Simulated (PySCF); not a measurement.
C5H7ClO2Si (SMILES O=CO[C@]1([SiH3])C=C(Cl)C1)

Input file:

```
{"job": {"kind": "nmr", "xc": "PBE0", "basis": "pcSseg-1"}, "charge": 0, "multiplicity": 1}
O     -2.652067     0.052387    -0.107152
C     -2.145596    -1.035904    -0.210647
O     -0.878620    -1.302749    -0.197512
C      0.033833    -0.194717    -0.074684
Si    -0.782679     1.528948     0.210175
C      1.076788    -0.196205    -1.163613
C      2.068076    -0.420109    -0.302830
Cl     3.764399    -0.471535    -0.424664
C      1.190298    -0.536275     0.907530
H     -2.737116    -1.957647    -0.330779
H      0.440909     2.339445     0.390019
H     -1.472182     1.566248     1.492577
H     -1.412499     2.024623    -1.003281
H      1.008829    -0.036915    -2.221450
H      1.121139    -1.538425     1.325102
H      1.368888     0.187775     1.699797
```

Run with:

```sh
OMP_NUM_THREADS=1 python probes_run.py task.json out
```

Geometry: GFN2-xTB.

Level of theory: PBE0/pcSseg-1, SCF density, gas phase, non-relativistic in PySCF 2.14.0.

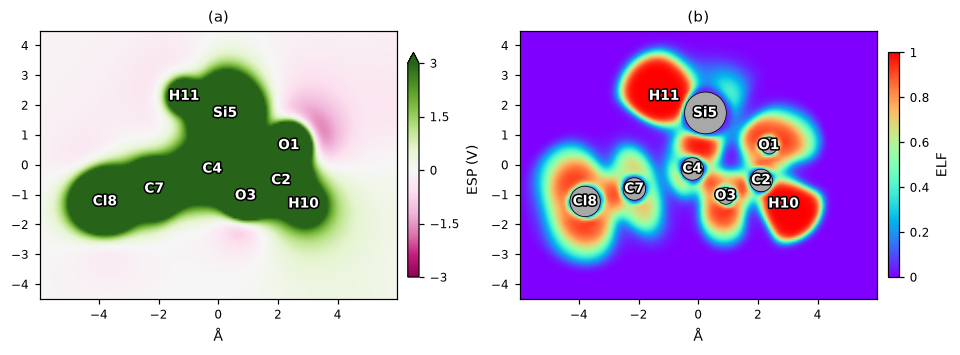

Figure 1. (a) electrostatic potential; (b) ELF on the plane of atoms O3, C4 and Si5. Grey discs cover the atomic cores in the ELF map.

Interpret the plot.

The plane passes through O, C, Si, Cl and H nuclei.
C–O (1.20 Å): the ELF peaks at about 0.85 between the atoms; a short, multiple covalent bond.
C–Cl (1.70 Å): the ELF peaks at about 0.90 between the atoms; a covalent bond.
C–Si (1.93 Å): the ELF peaks at about 1 between the atoms (a covalent bond).
C–H (1.10 Å): the ELF climbs to about 1 towards the hydrogen, as it does in any bond to H; an ordinary covalent bond to hydrogen.
C–O (1.29 Å): the ELF peaks at about 0.90 between the atoms, as expected for a short, strongly polar bond.
The ELF also peaks beside Cl8, O3 and O1, away from the bonds: lone-pair regions.
In this plane, outside the dense part of the molecule, the potential is most negative (−1.6 V) near O1.

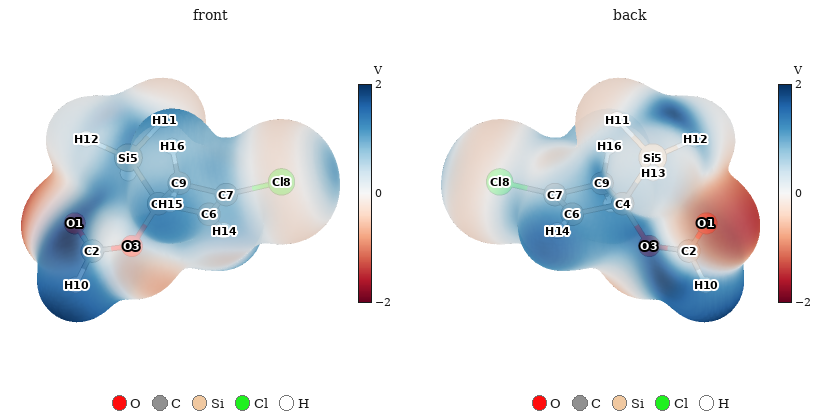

Figure 2. The electrostatic potential painted on the density surface at 0.004 e/bohr³, seen from the front and from behind; red is negative and blue positive.

Describe the electrostatic potential map.

The most negative region (about −1.4 V, or −32 kcal/mol for a unit charge) lies over O1, the most positive (about +1.9 V, or +44 kcal/mol for a unit charge) over C2 and H10. Cl8 shows a σ-hole: about +1.0 V, or +23 kcal/mol for a unit charge at the tip opposite its bond, against about −0.2 V on its flanks. O1 is a likely acceptor of a hydrogen bond.

What dipole moment does the calculation give?

Its dipole moment is 1.78 D.

The PBE0/pcSseg-1 NMR shielding run behind this (16 atoms in its input) took 45 s on one thread of Arm Neoverse V1, with a peak memory of 0.91 GiB. The host was shared with other jobs, which can slow a run.
